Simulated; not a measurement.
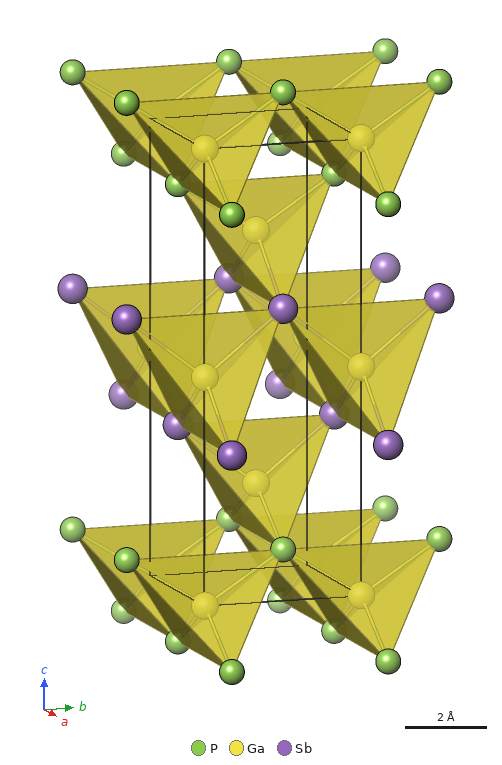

Drawn in the polyhedral manner and seen slightly off an axis. Thin lines show the conventional unit cell, with boundary atoms drawn in all their periodic places. Some atoms of the next cells are drawn as well.

Ga₂SbP, space group P-4m2 (No. 115), a = 4.10 Å, b = 4.10 Å, c = 11.56 Å, α = 90.00°, β = 90.00°, γ = 90.00°.

Theory: DFT, r2SCAN, plane waves, PAW. Numerical settings: a basis cut at 500 eV, a 6×6×2 mesh of k-points, no spin polarisation.

### How large a gap does the method give, if there is one?

A semiconductor at this level, with a gap of 0.63 eV, direct.

Origin of the cell: a structure type filled with these elements by a generator (whether the compound takes this form wasn't checked). Earlier steps of the study may have refined or changed the cell and positions. An electronic-structure calculation with the program was run on it.

Run time: the run behind this (8 atoms in its input) needed 2.6 min of wall time on one NVIDIA H100 GPU, with 2 threads of AMD EPYC 7R13 (Zen 3). The host was shared with other jobs. The program was a development build.
